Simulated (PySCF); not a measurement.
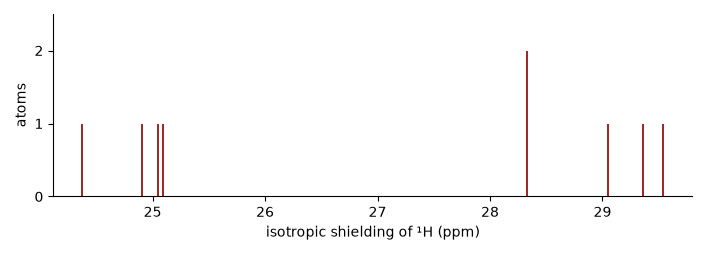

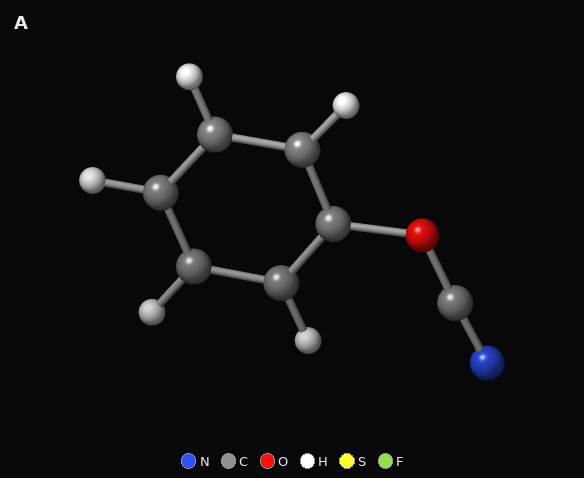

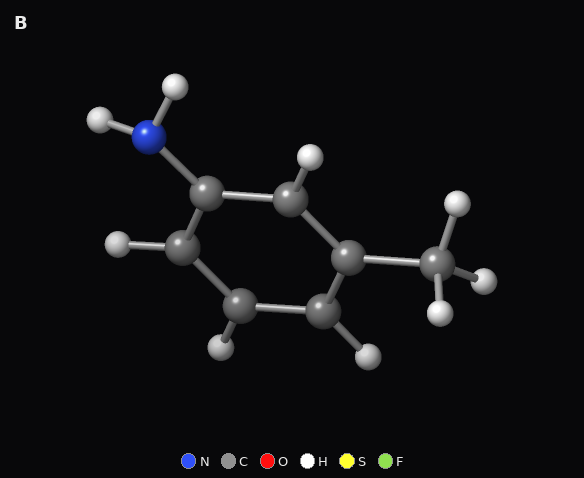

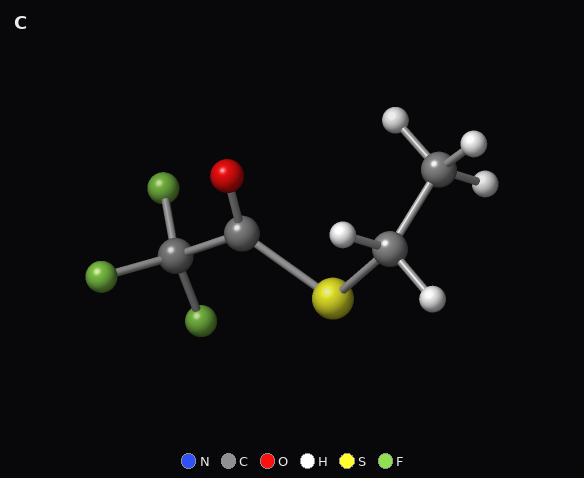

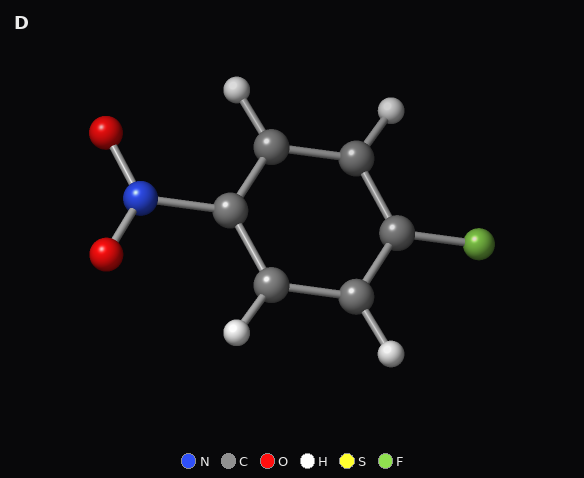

The sticks are computed shieldings of one of the molecules, for one fixed geometry (PBE0-D3(BJ)/def2-TZVP) without averaging over rotations. Low shielding means a high chemical shift. Method: GIAO B97-2/pcSseg-2 NMR shielding, non-relativistic, gas phase (PySCF 2.14.0).

Which molecule gives this pattern?

Answer. B, `Cc1cccc(N)c1`. Its 9 H atoms give lines at 24.37, 24.90, 25.05, 25.09, 28.33 (2 atoms), 29.05, 29.36, 29.54 ppm.

Run times: 4 timed runs behind this (B97-2/pcSseg-2 NMR shielding; inputs of 14 to 17 atoms) took 27 to 62 s of wall time each, on 2 threads of AMD EPYC 9R45 or Intel Xeon Platinum 8259CL. The hosts were shared with other jobs, which can slow a run.
